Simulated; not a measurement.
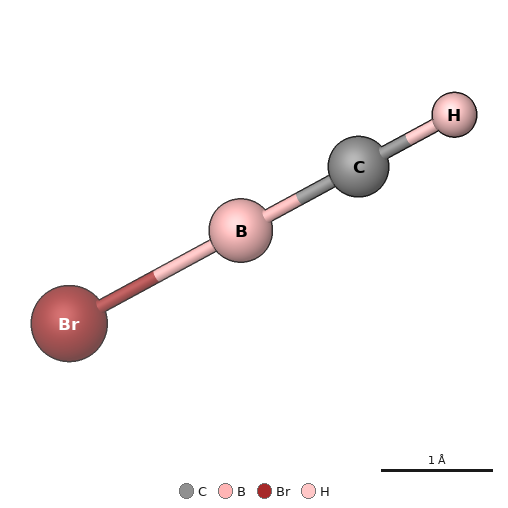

Depth is shown by fading: the farther an atom, the more it takes the colour of the background. State: charge −1, singlet. Computed geometry: PBE0-D4/def2-TZVPD optimisation. No frequency run is at hand to confirm it as a minimum. Masses are those of the most abundant isotopes; constants are for the rigid equilibrium geometry.

Question: What kind of rotor is it, and what are its rotational constants in cm⁻¹?

Answer: A linear rotor (C∞v) with B = 0.117 cm⁻¹.

Timing: the PBE0-D4/def2-TZVPD run behind this (4 atoms in its input) took 12 s (wall time) on 2 threads of Intel Xeon Platinum 8375C. The host was shared, and the program was a development build.
